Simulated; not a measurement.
# MoS2/WS2: short-period superlattices, part 2 of 5

How do the layer thicknesses change the gap of MoS2/WS2? The crystals are MoS2 2H layers and WS2 2H layers, on a common net of side 3.17 Å (+0.0 % and +0.0 % against typed lattice constants near PBE's). Layer spacings come from each crystal relaxed along the normal on that net, and the joins take the mean spacing. The stacks are then relaxed. The first steps treat the bulk crystals alone.

PBE+D3(BJ) DFT, plane waves, PAW files (the session's first sound run).

So far, gap on path (eV): step 3 (the bulk crystal and its band edges, crystal MoS2 2H layers) 0.757.

### 4. Relaxing along the normal, crystal WS2 2H layers

This step: PBE+D3(BJ) DFT, plane waves, PAW files.

System of this step: WS2. The structure is hexagonal, space group P6_3/mmc (No. 194). The conventional cell has a = 3.170 Å, b = 3.170 Å, c = 12.400 Å, α = 90.00°, β = 90.00°, γ = 120.00°. S has 3 W at 2.41 Å nearest. Nearest to W lie 6 S at 2.41 Å. Farther neighbours and most contacts between anions are not listed.

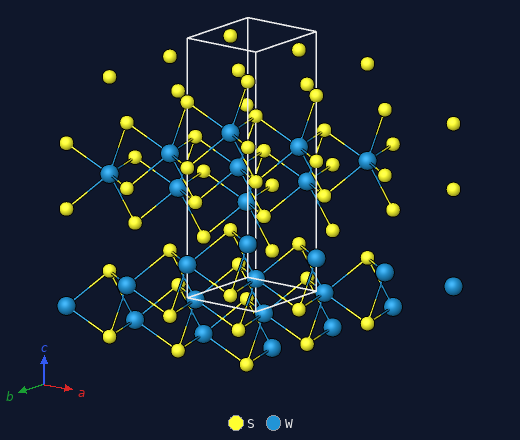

The cell of this step (sulfur yellow, tungsten blue). Bonds to atoms that aren't drawn are left out. 3×3×1 cells are drawn. Some periodic images of atoms are drawn too.

The crystal is held to the common net and relaxed along the normal.

input.yaml reads:

```yaml
crystal:
  lattice:
    - [3.17, 0.0, 0.0]
    - [-1.585, 2.74530053, 0.0]
    - [0.0, 0.0, 12.4]
  atoms:
    - { symbol: S, position: [0.3333333333, 0.6666666667, 0.0] }
    - { symbol: W, position: [0.0, 0.0, 0.1266129032] }
    - { symbol: S, position: [0.3333333333, 0.6666666667, 0.2532258065] }
    - { symbol: S, position: [0.0, 0.0, 0.5] }
    - { symbol: W, position: [0.3333333333, 0.6666666667, 0.6266129032] }
    - { symbol: S, position: [0.0, 0.0, 0.7532258065] }
kpoints:
  mp_grid: { grid: [8, 8, 2] }
scf:
  occupations: { method: fixed }
  max_iter: 120
hamiltonian:
  xc: pbe
  dispersion: d3bj
output: {}
relax:
  f_tol: 0.01
  max_steps: 40
  cell: { fix: [a, b, angles] }
```

On the command line:

```bash
dft run input.yaml --threads 8 --pin off --max-ram 20480MiB --backend cpu --events-out ev --progress --plain --runs-dir out
```

Numbers of over 12 decimals in the logs are rounded to 6 here.

Output:

```text
[...]
Crystal: 6 atoms, lattice volume = 107.912 Å³
Basis set: ecut = 420 eV, 2081 PW (Γ), exchange–correlation on 48×48×180 points (8 copies of the dense FFT grid, shifted against one another)
Bands: 32, of which v1, the nominal top of the filled ones, is band 26 counted from 1 (25 counted from 0)
Symmetry: 24 space group operations
[...]
k-points: 20 of 128
[...]
SCF iter   1: F=—  HF=-24385.295199 eV  |F-HF|=—  |Δ(HF+E_count)|=         —  Δρ=5.10e-3  dr2=1.40e-2  ethr=1.77e-3  ⟨swp⟩=5.0  Hψ=2569  notcnv=0  defer=56
[...]
SCF iter   6: F=-24385.304957 eV  HF=-24385.304957 eV  |F-HF|=2.44e-8  |Δ(HF+E_count)|=   1.26e-7  Δρ=5.09e-6  dr2=4.04e-8  ethr=1.92e-10  ⟨swp⟩=4.5  Hψ=2162  notcnv=0
SCF 1 converged in 6 iterations: F = -24385.304957 eV  dr2 = 4.04e-8
[...]
relax step   1: F+E_penalty+E_count = -24385.30495681 eV  Δ(F+E_penalty+E_count) = +0.000e0 eV  max|allowed force component| = 3.837e-2 eV/Å  Δτ_max = 0.0000 Å  P = -1.297 GPa  Ω = 107.912 Å³  fix = [a, b, alpha, beta, gamma]  reactions: a -1.518, b -1.518 GPa  (6 SCF iters, dr2 threshold 1.00e-7 eV, accepted)
Crystal: 6 atoms, lattice volume = 104.189 Å³
Basis set: ecut = 420 eV, 2045 PW (Γ), exchange–correlation on 48×48×180 points (8 copies of the dense FFT grid, shifted against one another)
[...]
SCF iter   6: F=-24385.311382 eV  HF=-24385.311382 eV  |F-HF|=3.55e-7  |Δ(HF+E_count)|=   6.99e-6  Δρ=9.81e-6  dr2=1.10e-7  ethr=1.15e-9  ⟨swp⟩=4.0  Hψ=2686  notcnv=0
SCF 2 converged in 6 iterations: F = -24385.311382 eV  dr2 = 1.10e-7
relax step   2: F+E_penalty+E_count = -24385.31138221 eV  Δ(F+E_penalty+E_count) = -6.425e-3 eV  max|allowed force component| = 7.599e-2 eV/Å  Δτ_max = 0.0567 Å  P = -0.996 GPa  Ω = 104.189 Å³  energy of the carried Pulay correction = +6.586e-4 eV  fix = [a, b, alpha, beta, gamma]  reactions: a -1.618, b -1.618 GPa  (6 SCF iters, dr2 threshold 6.00e-7 eV, accepted)
Crystal: 6 atoms, lattice volume = 105.736 Å³
[...]
SCF iter   6: F=-24385.314989 eV  HF=-24385.314989 eV  |F-HF|=1.78e-8  |Δ(HF+E_count)|=   1.53e-6  Δρ=6.73e-6  dr2=6.43e-8  ethr=6.94e-10  ⟨swp⟩=5.0  Hψ=2411  notcnv=0
SCF 3 converged in 6 iterations: F = -24385.314989 eV  dr2 = 6.43e-8
relax step   3: F+E_penalty+E_count = -24385.31498934 eV  Δ(F+E_penalty+E_count) = -3.607e-3 eV  max|allowed force component| = 2.551e-2 eV/Å  Δτ_max = 0.0263 Å  P = -0.930 GPa  Ω = 105.736 Å³  energy of the carried Pulay correction = +3.822e-4 eV  fix = [a, b, alpha, beta, gamma]  reactions: a -1.432, b -1.432 GPa  (6 SCF iters, dr2 threshold 3.61e-7 eV, accepted)
[...]
relax step   4: F+E_penalty+E_count = -24385.31520194 eV  Δ(F+E_penalty+E_count) = -2.126e-4 eV  max|allowed force component| = 1.043e-3 eV/Å  Δτ_max = 0.0043 Å  P = -0.997 GPa  Ω = 105.514 Å³  energy of the carried Pulay correction = +4.217e-4 eV  fix = [a, b, alpha, beta, gamma]  reactions: a -1.494, b -1.494 GPa  (5 SCF iters, dr2 threshold 4.07e-8 eV, accepted)
[...]
SCF iter   5: F=-24385.314783 eV  HF=-24385.314783 eV  |F-HF|=1.46e-11  |Δ(HF+E_count)|=  6.73e-10  Δρ=1.59e-7  dr2=3.52e-11  ethr=1.00e-12  ⟨swp⟩=3.5  Hψ=2545  notcnv=0
SCF 5 converged in 5 iterations: F = -24385.314783 eV  dr2 = 3.52e-11
relax step   5: F+E_penalty+E_count = -24385.31478289 eV  Δ(F+E_penalty+E_count) = +4.190e-4 eV  max|allowed force component| = 1.153e-3 eV/Å  Δτ_max = 0.0000 Å  P = -0.998 GPa  Ω = 105.514 Å³  fix = [a, b, alpha, beta, gamma]  reactions: a -1.494, b -1.494 GPa  stress off target by 6.45e-3 GPa on what of the cell is left free  SCF on the basis re-selected at this cell (its energy is not comparable with the rows above)  (5 SCF iters)
[...]
SCF converged after 5 iterations
Free energy (F): -24385.314783 eV
[...]
Internal energy: -24385.314783 eV  (E = F + TS)
E sigma→0 (E₀):  -24385.314783 eV
Fermi energy:    11.964761 eV
[...]
--- Forces (eV/Å), atoms counted from 1 ---
  atom   1  S      0.00000000    -0.00000000    -0.00115322
  atom   2  W      0.00000000    -0.00000000     0.00000000
  atom   3  S     -0.00000000    -0.00000000     0.00115322
  atom   4  S     -0.00000000     0.00000000    -0.00115322
  atom   5  W     -0.00000000     0.00000000     0.00000000
  atom   6  S     -0.00000000     0.00000000     0.00115322
  max |Σ_I F_I| component: 1.39e-17 eV/Å
--- Stress (GPa, compression-positive) ---
       -1.493779       0.000000      -0.000000
        0.000000      -1.493779       0.000000
       -0.000000       0.000000      -0.006451
  P = ⅓ Tr σ = -0.9980 GPa (-9.980 kbar)
--- Relaxed structure (4 steps of the walk, 4 accepted, 1 SCFs on fresh bases) ---
[...]
cell:  # Å, volume = 105.5137 Å³
    - [3.170000, 0, 0.0]
    - [-1.585000, 2.745301, 0.0]
    - [0.0, 0.0, 12.124383]
  atoms:
    - { symbol: S, position: [0.333333, 0.666667, -0.00279657] }
    - { symbol: W, position: [9.251858539620026e-18, -5.0885221963063406e-17, 0.126613] }
    - { symbol: S, position: [0.333333, 0.666667, 0.256022] }
    - { symbol: S, position: [9.251858539620026e-18, -5.0885221963063406e-17, 0.497203] }
    - { symbol: W, position: [0.333333, 0.666667, 0.626613] }
    - { symbol: S, position: [9.251858539620026e-18, -5.0885221963063406e-17, 0.756022] }
```

Elapsed: 3.5 s, on 8 threads of Arm Neoverse V1, shared host; peak memory 0.53 GiB; 20 s of CPU time.

The steps of the relaxation:

```tsv
step	energy less that of the first step (eV)	largest force component (eV/Å)	pressure (GPa)	volume (Å³)
1	0.0000	0.0384	-1.30	107.91
2	-0.0064	0.0760	-1.00	104.19
3	-0.0100	0.0255	-0.93	105.74
4	-0.0102	0.0010	-1.00	105.51
5*	-0.0098	0.0012	-1.00	105.51
```

Relaxation steps marked * repeat the geometry before them on a plane-wave basis chosen anew for their cell, so energy and pressure can jump there.

The run keeps the 24 symmetry operations that it works with, so distortions that break them were not tested.

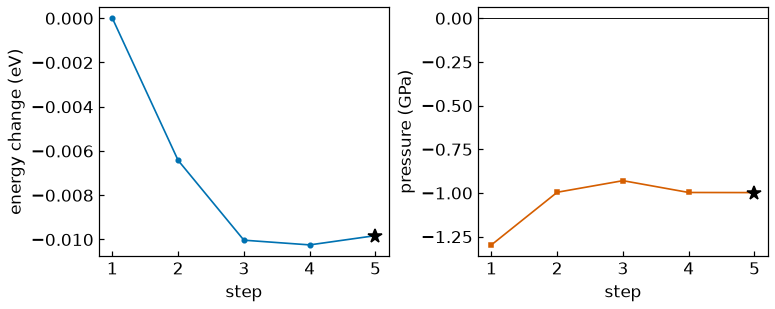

Energy and pressure along the relaxation. Stars mark steps on a basis chosen anew.

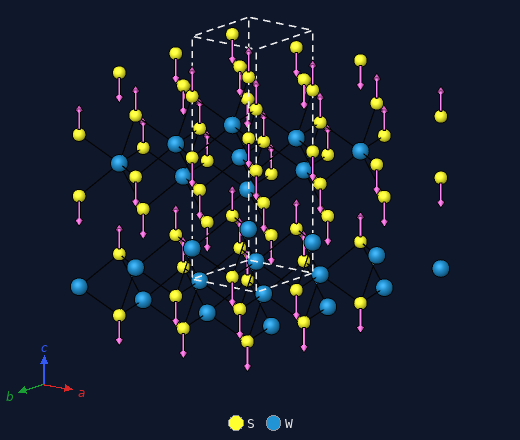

Displacements in the relaxation, exaggerated, measured against the changing cell; the longest in the cell stands for 0.03 Å. Bonds to atoms that aren't drawn are left out. 3×3×1 cells are drawn. Some periodic images of atoms are drawn too.

```tsv
conventional cell, symmetrised	before	after	change
a (Å)	3.170	3.170	+0.0 %
b (Å)	3.170	3.170	+0.0 %
c (Å)	12.400	12.124	-2.2 %
volume (Å³/atom)	17.99	17.59	-2.2 %
```

The atoms that moved most (Å, as changes of fractional coordinates times the final cell):

```tsv
atom	dx	dy	dz	length
S3	0.000	0.000	0.034	0.034
S6	0.000	0.000	0.034	0.034
S1	0.000	0.000	-0.034	0.034
S4	0.000	0.000	-0.034	0.034
```

Final coordinates:

```cif
data_structure
_symmetry_space_group_name_H-M 'P 1'
_symmetry_Int_Tables_number 1
_cell_length_a 3.1700
_cell_length_b 3.1700
_cell_length_c 12.1244
_cell_angle_alpha 90.000
_cell_angle_beta 90.000
_cell_angle_gamma 120.000
_cell_volume 105.51
loop_
_atom_site_label
_atom_site_type_symbol
_atom_site_fract_x
_atom_site_fract_y
_atom_site_fract_z
_atom_site_occupancy
S1 S 0.33333 0.66667 0.99720 1
W2 W 0.00000 0.00000 0.12661 1
S3 S 0.33333 0.66667 0.25602 1
S4 S 0.00000 0.00000 0.49720 1
W5 W 0.33333 0.66667 0.62661 1
S6 S 0.00000 0.00000 0.75602 1
```

Numbers from this step:

- free energy: -24385.3148 eV
- Fermi energy: 11.96 eV
- pressure: -0.9980 GPa

The relaxation ends with a largest force component of 0.0012 eV/Å.

### 5. The bulk crystal and its band edges, crystal WS2 2H layers

This step: PBE DFT, plane waves, PAW files.

The band edges of the next crystal.

input.yaml reads:

```yaml
crystal:
  lattice:
    - [3.17, 0.0, 0.0]
    - [-1.585, 2.74530053, 0.0]
    - [0.0, 0.0, 12.1243828128]
  atoms:
    - { symbol: S, position: [0.3333333333, 0.6666666667, -0.0027965727] }
    - { symbol: W, position: [0.0, 0.0, 0.1266129032] }
    - { symbol: S, position: [0.3333333333, 0.6666666667, 0.2560223792] }
    - { symbol: S, position: [0.0, 0.0, 0.4972034273] }
    - { symbol: W, position: [0.3333333333, 0.6666666667, 0.6266129032] }
    - { symbol: S, position: [0.0, 0.0, 0.7560223792] }
kpoints:
  mp_grid: { grid: [12, 12, 2] }
  band_path: { path: [VBM, CBM], npoints: 24 }
scf:
  occupations: { method: fixed }
  max_iter: 120
hamiltonian:
  xc: pbe
output:
  eigenvalues: true
checkpoint:
  write: WS2.run
  compress: false
  write_wavefunctions: false
```

Output:

```text
[...]
Crystal: 6 atoms, lattice volume = 105.514 Å³
Basis set: ecut = 420 eV, 2045 PW (Γ)
Bands: 32, of which v1, the nominal top of the filled ones, is band 26 counted from 1 (25 counted from 0)
Symmetry: 24 space group operations
[...]
k-points: 38 of 288
[...]
SCF iter   1: F=—  HF=-24382.716751 eV  |F-HF|=—  |Δ(HF+E_count)|=         —  Δρ=5.04e-3  dr2=9.70e-3  ethr=1.77e-3  ⟨swp⟩=5.0  Hψ=4866  notcnv=0  defer=117
[...]
SCF iter   6: F=-24382.727099 eV  HF=-24382.727099 eV  |F-HF|=7.16e-8  |Δ(HF+E_count)|=   7.32e-7  Δρ=8.54e-6  dr2=8.55e-8  ethr=1.92e-10  ⟨swp⟩=7.6  Hψ=5199  notcnv=0
SCF 1 converged in 6 iterations: F = -24382.727099 eV  dr2 = 8.55e-8
[...]
SCF converged after 6 iterations
Free energy (F): -24382.727099 eV
[...]
Internal energy: -24382.727099 eV  (E = F + TS)
E sigma→0 (E₀):  -24382.727099 eV
Fermi energy:    11.964853 eV
[...]
--- Band table (eV; the first three rows and the last of 38) ---
  k-point 0: bands = [... 22 lower, 9.6624, 10.5586, 10.7081, 11.9649, 14.1378, 14.1378, 14.1498, 14.1498, ... 2 higher]
  k-point 1: bands = [... 22 lower, 9.6279, 9.6279, 11.6671, 11.6671, 14.1259, 14.1259, 14.1259, 14.1259, ... 2 higher]
  k-point 2: bands = [... 22 lower, 9.6731, 10.6628, 10.7201, 11.7090, 14.0416, 14.0470, 14.0579, 14.1090, ... 2 higher]
  k-point 37: bands = [... 22 lower, 8.7987, 8.7987, 11.2151, 11.2151, 13.1097, 13.1097, 14.4633, 14.4633, ... 2 higher]
```

Elapsed: 3.2 s, on 8 threads; peak memory 0.52 GiB.

This step gave:

| Quantity | Value |
| --- | --- |
| free energy | -24382.7271 eV |
| gap on the k-mesh | 0.8845 eV |
| gap on path | 0.8780 eV, by band count; negative where bands overlap |
| edge places on path | 0, 0.6917 1/A along the path |

The electronic bands at the labelled points (eV, zero at the Fermi level (highest filled level under fixed occupations); v1 is the highest filled band, c1 the lowest empty one):

```tsv
point	v4	v3	v2	v1	c1	c2	c3	c4
VBM	-2.30	-1.41	-1.26	0.00	2.17	2.17	2.18	2.18
CBM	-2.18	-2.00	-1.64	-1.58	0.88	1.79	2.00	2.08
```

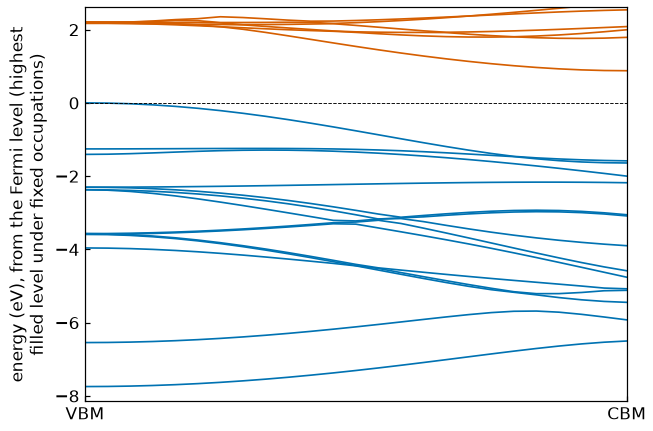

Electronic bands along the path; lines of filled and empty bands in two colours.

The searched edges give 0.878 eV, against 0.885 eV on the mesh.

### 6. Relaxing the interfaces, stack MoS2 6 / WS2 6, atomic layers of each crystal 6×6

This step: PBE+D3(BJ) DFT, plane waves, PAW files.

System of this step: MoS2 (6) / WS2 (6). The cell holds 12 atoms: 8 S, 2 Mo and 2 W. Cell: a = 3.170 Å, b = 3.170 Å, c = 24.190 Å, α = 90.0°, β = 90.0°, γ = 120.0°. Regions: 0: MoS2, 6 atoms (4 S and 2 Mo); 1: WS2, 6 atoms (4 S and 2 W). The structure's axis is c.

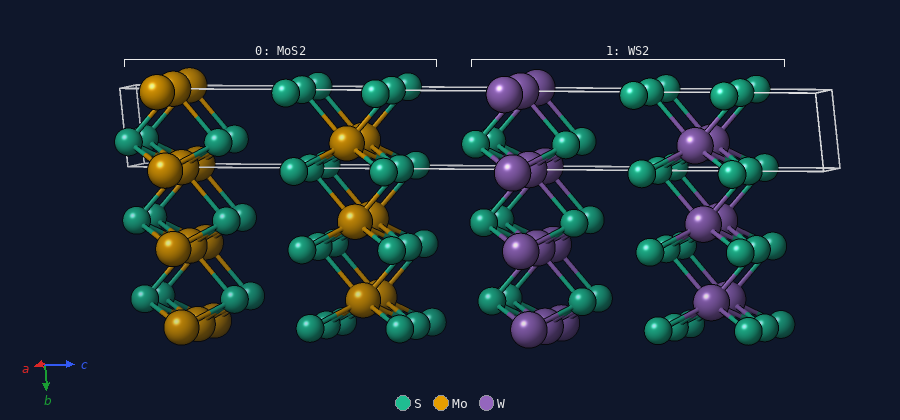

The cell of this step (sulfur teal, molybdenum orange, tungsten purple). Bonds to atoms that aren't drawn are left out. 2×3×1 cells are drawn. Some periodic images of atoms are drawn too.

The stack is relaxed at a fixed cell, since the spacings at the joins were only estimated. The total length stays as laid.

input.yaml reads:

```yaml
crystal:
  lattice:
    - [3.17, 0.0, 0.0]
    - [-1.585, 2.74530053, 0.0]
    - [0.0, 0.0, 24.1896190063]
  atoms:
    - { symbol: S, position: [0.3333333333, 0.6666666667, 0.0] }
    - { symbol: Mo, position: [0.0, 0.0, 0.0644431242] }
    - { symbol: S, position: [0.3333333333, 0.6666666667, 0.1288862485] }
    - { symbol: S, position: [0.0, 0.0, 0.249388719] }
    - { symbol: Mo, position: [0.3333333333, 0.6666666667, 0.3138318432] }
    - { symbol: S, position: [0.0, 0.0, 0.3782749675] }
    - { symbol: S, position: [0.3333333333, 0.6666666667, 0.4989688941] }
    - { symbol: W, position: [0.0, 0.0, 0.5638318432] }
    - { symbol: S, position: [0.3333333333, 0.6666666667, 0.6286947923] }
    - { symbol: S, position: [0.0, 0.0, 0.7495801752] }
    - { symbol: W, position: [0.3333333333, 0.6666666667, 0.8144431242] }
    - { symbol: S, position: [0.0, 0.0, 0.8793060733] }
kpoints:
  mp_grid: { grid: [12, 12, 2] }
scf:
  occupations: { method: fixed }
  max_iter: 120
hamiltonian:
  xc: pbe
  dispersion: d3bj
output:
  eigenvalues: false
  forces: true
relax:
  f_tol: 0.02
  max_steps: 40
```

Output:

```text
settings of this run that can trade accuracy for cost: output.eigenvalues: false. Do not mix this run's numbers with those of runs without the same settings; the input reference describes each key
[...]
Crystal: 12 atoms, lattice volume = 210.513 Å³
Basis set: ecut = 420 eV, 4089 PW (Γ), exchange–correlation on 48×48×324 points (8 copies of the dense FFT grid, shifted against one another)
Bands: 64, of which v1, the nominal top of the filled ones, is band 52 counted from 1 (51 counted from 0)
Symmetry: 12 space group operations
[...]
k-points: 38 of 288
[...]
SCF iter   1: F=—  HF=-37913.388251 eV  |F-HF|=—  |Δ(HF+E_count)|=         —  Δρ=5.37e-3  dr2=5.09e-2  ethr=1.77e-3  ⟨swp⟩=5.0  Hψ=8613  notcnv=0  defer=302
[...]
SCF iter   6: F=-37913.404894 eV  HF=-37913.404895 eV  |F-HF|=9.38e-7  |Δ(HF+E_count)|=   3.03e-5  Δρ=4.83e-5  dr2=6.69e-6  ethr=9.62e-9  ⟨swp⟩=4.0  Hψ=9426  notcnv=0
SCF 1 converged in 6 iterations: F = -37913.404894 eV  dr2 = 6.69e-6
[...]
relax step   1: F+E_penalty+E_count = -37913.40489433 eV  Δ(F+E_penalty+E_count) = +0.000e0 eV  max|allowed force component| = 4.189e-3 eV/Å  Δτ_max = 0.0000 Å  (6 SCF iters, dr2 threshold 1.00e-5 eV, accepted)
[...]
SCF iter   4: F=-37913.404898 eV  HF=-37913.404898 eV  |F-HF|=2.08e-8  |Δ(HF+E_count)|=   2.33e-7  Δρ=2.88e-6  dr2=4.56e-8  ethr=9.62e-11  ⟨swp⟩=3.0  Hψ=9058  notcnv=0
SCF 2 converged in 4 iterations: F = -37913.404898 eV  dr2 = 4.56e-8
relax step   2: F+E_penalty+E_count = -37913.40489780 eV  Δ(F+E_penalty+E_count) = -3.467e-6 eV  max|allowed force component| = 4.300e-3 eV/Å  Δτ_max = 0.0000 Å  (4 SCF iters, accepted)
SCF converged after 4 iterations
Free energy (F): -37913.404898 eV
[...]
Internal energy: -37913.404898 eV  (E = F + TS)
E sigma→0 (E₀):  -37913.404898 eV
Fermi energy:    11.667239 eV
[...]
--- Forces (eV/Å), atoms counted from 1 ---
  atom   1  S      0.00000000     0.00000000     0.00274367
  atom   2  Mo     0.00000000     0.00000000    -0.00294434
  atom   3  S     -0.00000000     0.00000000     0.00055183
  atom   4  S      0.00000000    -0.00000000    -0.00055183
  atom   5  Mo     0.00000000    -0.00000000     0.00294434
  atom   6  S      0.00000000     0.00000000    -0.00274367
  atom   7  S     -0.00000000     0.00000000    -0.00430019
  atom   8  W      0.00000000     0.00000000     0.00244641
  atom   9  S     -0.00000000     0.00000000     0.00177307
  atom  10  S     -0.00000000     0.00000000    -0.00177307
  atom  11  W     -0.00000000     0.00000000    -0.00244641
  atom  12  S      0.00000000     0.00000000     0.00430019
  max |Σ_I F_I| component: 1.27e-17 eV/Å
--- Relaxed structure (2 steps of the walk, 2 accepted, 0 SCFs on fresh bases) ---
  F+E_penalty+E_count = -37913.40489780 eV   max|allowed force component| = 4.300e-3 eV/Å
  atoms:
    - { symbol: S, position: [0.333333, 0.666667, -2.5000001490268112e-11] }
    - { symbol: Mo, position: [9.251858539620032e-18, -5.0885221963063393e-17, 0.064443124225] }
    - { symbol: S, position: [0.333333, 0.666667, 0.128886] }
    - { symbol: S, position: [9.251858539620032e-18, -5.0885221963063393e-17, 0.249389] }
    - { symbol: Mo, position: [0.333333, 0.666667, 0.313832] }
    - { symbol: S, position: [9.251858539620032e-18, -5.0885221963063393e-17, 0.378275] }
    - { symbol: S, position: [0.333333, 0.666667, 0.498969] }
    - { symbol: W, position: [9.251858539620032e-18, -5.0885221963063393e-17, 0.563832] }
    - { symbol: S, position: [0.333333, 0.666667, 0.628695] }
    - { symbol: S, position: [9.251858539620032e-18, -5.0885221963063393e-17, 0.749580] }
    - { symbol: W, position: [0.333333, 0.666667, 0.814443] }
    - { symbol: S, position: [9.251858539620032e-18, -5.0885221963063393e-17, 0.879306] }
[...]
```

It took 5 s on 8 threads; peak memory 1.1 GiB; 38 s of CPU time.

Hardly anything moved in the relaxation; the energy changed by under 0.2 meV an atom.

This step gave:

```yaml
free_energy: -37913.4049 eV
fermi_energy: 11.67 eV
```

The largest force component on a free atom ends at 0.0043 eV/Å.

(Continued in part 3 of 5.)

[Logs are printed without paths, hosts, clocks, repeated set-up lines and the standing remarks that a program may print on its own settings, such as how far it seeks lower states.]

[Hosts, paths, dates, database ids (printed as entryN), source tags and the programs' standing remarks are cut or masked in the printed files.]
